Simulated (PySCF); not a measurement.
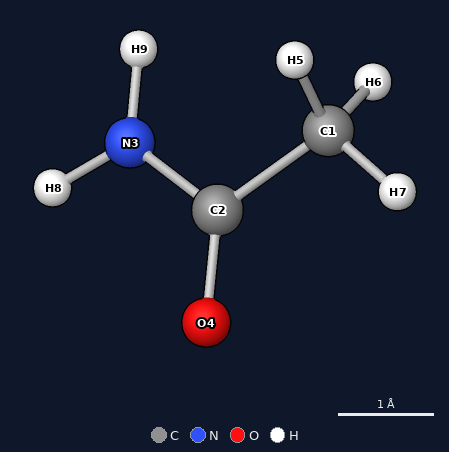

C₂H₅NO, before the relaxation. The picture is a ball-and-stick view, seen at a tilt.

The start comes from GFN2-xTB.

All numbers below come from PySCF, PBE0-D3(BJ)/def2-SVP geometry optimisation, gas phase.

```xyz
9

C    -1.0962   -0.0122    0.0826
C     0.2761    0.4578   -0.3513
N     1.2875   -0.3121    0.1216
O     0.4750    1.4240   -1.0487
H    -1.1874    0.0703    1.1636
H    -1.2459   -1.0507   -0.2037
H    -1.8545    0.6059   -0.3881
H     2.2354   -0.0683   -0.1107
H     1.1236   -1.1087    0.7096
```

Q: What does the optimiser find from here?

A: After 2 geometry steps the energy has fallen by 0.35 kcal/mol. The largest force component goes from 0.45 to 0.016 eV/Å. H9 moves most after the best rigid fit: 0.039 Å. By element the largest moves are H 0.039 Å, N 0.018 Å, O 0.017 Å, C 0.012 Å. Among the contacts that change: C1–H5 1.088 → 1.101 Å, C2–N3 1.356 → 1.362 Å, N3–H8 1.006 → 1.011 Å, N3–H9 1.004 → 1.009 Å.

Final geometry:

```xyz
9

C    -1.1004   -0.0094    0.0807
C     0.2785    0.4488   -0.3436
N     1.3030   -0.3207    0.1195
O     0.4657    1.4268   -1.0350
H    -1.2185    0.0836    1.1718
H    -1.2718   -1.0634   -0.1870
H    -1.8473    0.6201   -0.4155
H     2.2474   -0.0510   -0.1213
H     1.1571   -1.1289    0.7052
```

The PBE0-D3(BJ)/def2-SVP geometry optimisation behind this (9 atoms in its input) took 13 s of wall time on one thread (processor not recorded).
